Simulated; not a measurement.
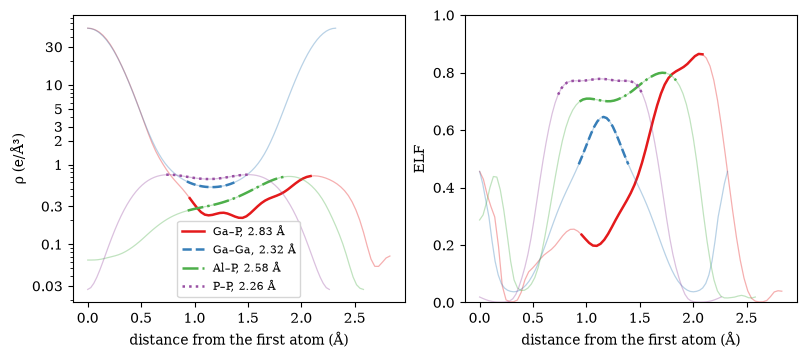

AlGa2P3. Valence electron density and ELF along straight lines between neighbouring atoms. Thin, pale parts lie inside the atomic spheres.

Space group Cmmm; a cell that goes back to a database of computed crystals (as listed there, or changed since), not necessarily the ambient phase; started from the CeAl2Cu3-65 prototype, which need not be the ambient phase.

All numbers below come from an electronic-structure code, DFT, r2SCAN+rVV10, plane waves, PAW.

Core electrons are frozen (PAW), and the valence fields are smoothed inside the atomic spheres.

> What can be read from the curves?

Ga–P (2.83 Å): the density is about 0.22 e/Å³ at the midpoint; the ELF peaks at about 0.85 in the valence shell of P, 0.8 Å from its nucleus, and drops to about 0.20 between the two atoms.
Ga–Ga (2.32 Å): ρ at the midpoint is about 0.52 e/Å³; the ELF peaks at about 0.65 between the atoms.
Al–P (2.58 Å): ρ at the midpoint is about 0.34 e/Å³; the ELF peaks at about 0.80 in the valence shell of P, 0.9 Å from its nucleus, and is about 0.70 at the midpoint.
P–P (2.26 Å): the density is about 0.66 e/Å³ at the midpoint; the ELF peaks at about 0.80 between the atoms, as expected for localised, covalent bonding.

Time and hardware: the r2SCAN+rVV10 single point behind this (6 atoms in its input) took 36 s (wall time) on 2 threads of Arm Neoverse V1, with a peak memory of 0.95 GiB. Launch command: `dft run input.yaml --threads 2 --pin off --max-ram 2211MiB --backend cpu --events-out ev --progress --plain --runs-dir out`. The host was shared with other jobs. The program was a development build.
